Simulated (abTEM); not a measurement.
# Monolayer SnSeS in a transmission electron microscope

Monolayer SnSeS (SnSe₂ with one face made of S), with a = 3.785 Å in the plane. Simulated picture (abTEM, multislice) for a parallel beam of 60 keV electrons through the single layer, with a spherical aberration of −15 µm and a 35 mrad aperture. Underfocus counts as positive. On the right, the intensity at the marked columns in five pictures at separate settings of the focus.

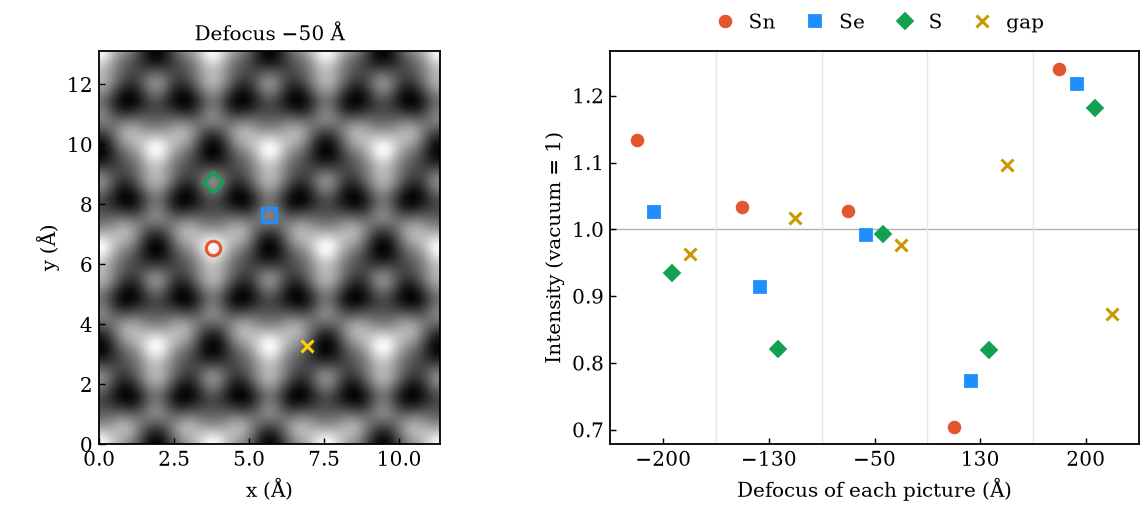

The Sn column is dark at a defocus of 130 Å (0.70 of the vacuum level) and bright at 200 Å (1.24). So a spot's brightness alone doesn't tell whether an atom sits there. In the picture shown, the darkest of these places is the gap between the columns (0.98) and the brightest the Sn column (1.03).

Run time: 8.2 s on 1 thread of Arm Neoverse N1, shared host (abTEM, HRTEM image, SnSeS).
